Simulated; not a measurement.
# Spectral function of the MXene Sc₃C₂

The MXene sheet Sc₃C₂, without end groups, relaxed in the plane (a = 3.311 Å in the plane). On the left, the states along lines of the zone; on the right, cuts at fixed wave vector, each scaled to its own maximum. Calculated with the LDA functional (a plane-wave cutoff of 420 eV and 12 × 12 × 1 k-points). Zero is the Fermi level.

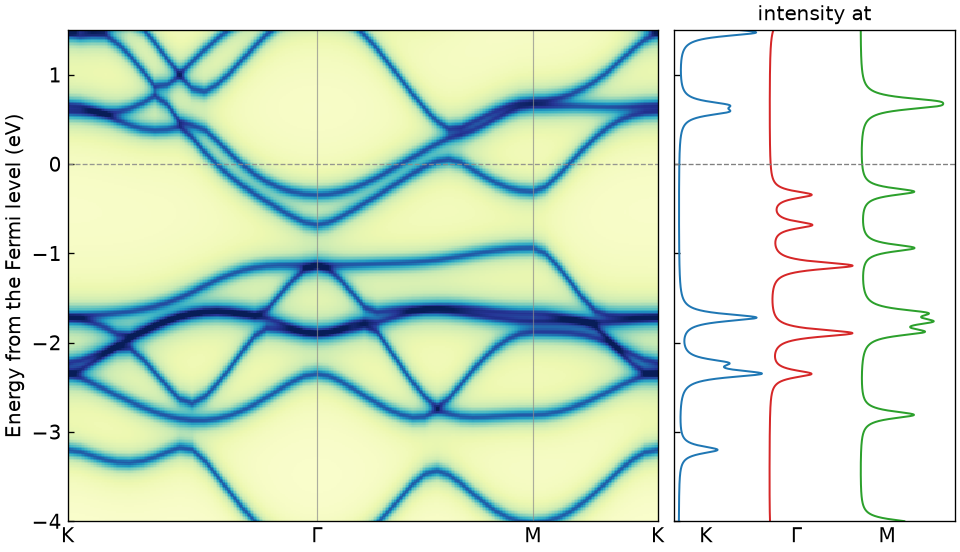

Bands cross the Fermi level on this path, so the sheet is a metal in this calculation. Read downwards, the filled peaks at K begin at −1.72, −2.23 and −2.35 eV.

For this picture levels are drawn 100 meV wide (full width at half height), and joined by number between the computed points, so a crossing can look like a narrow gap; dark means much weight. No photoemission matrix elements are included. Photoemission itself sees only the part below zero. Spin–orbit coupling is left out.

Measured cost: 5.5 s on 4 threads of Arm Neoverse V1, shared host (SCF, states at listed k-points, fields at the nuclei and DOS, LDA, Sc3C2, 5 atoms, k-mesh 12×12×1, cutoff 420 eV).
